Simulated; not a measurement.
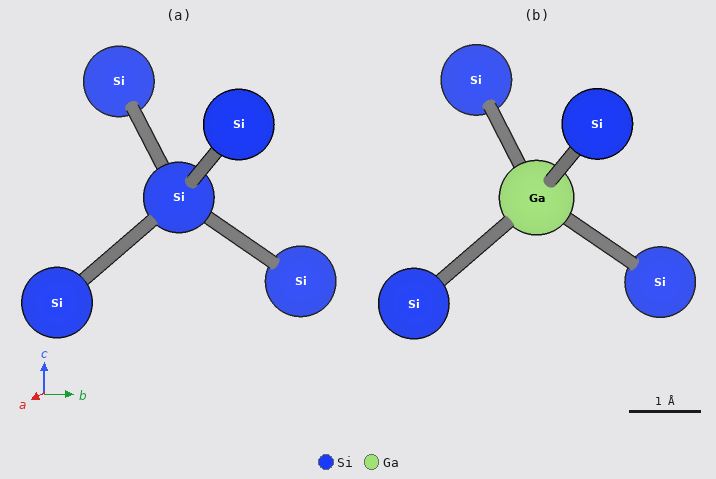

Left: perfect Si. Right: the same region with one point defect, after relaxing the atoms in a supercell of 64 sites. Style: ball-and-stick. Shown: the atoms within 3.3 Å of one point, slightly off an axis.

Computed with an electronic-structure code, DFT, HSE06, PAW, plane waves. (plane-wave cutoff 420 eV; k-point mesh 1 × 1 × 1; mesh shifted by (0.25, 0.25, 0.25); no spin polarisation) Fermi-Dirac smearing of 0.01 eV. A uniform background neutralises the charged cell. The axes drawn are those of the host's conventional cell.

Which defect is it?

Answer. A silicon atom is replaced by gallium.

The charge state of the cell is −1.

How does the lattice respond?

Answer. In the host the Si atom has 4 Si at 2.35 Å; the Ga atom ends with 4 Si at 2.37 to 2.38 Å. Of the host's atoms, a silicon atom moves furthest from its site, by 0.03 Å.

Limits of the set-up: the cell is charged, on a uniform background, and energies carry no finite-size correction.

Timing: the HSE06 relaxation behind this (64 atoms in its input) took 25 s of wall time on one NVIDIA GB300 GPU, with 8 threads of Arm Neoverse V2. The machine was shared with other jobs. The program was a development build.
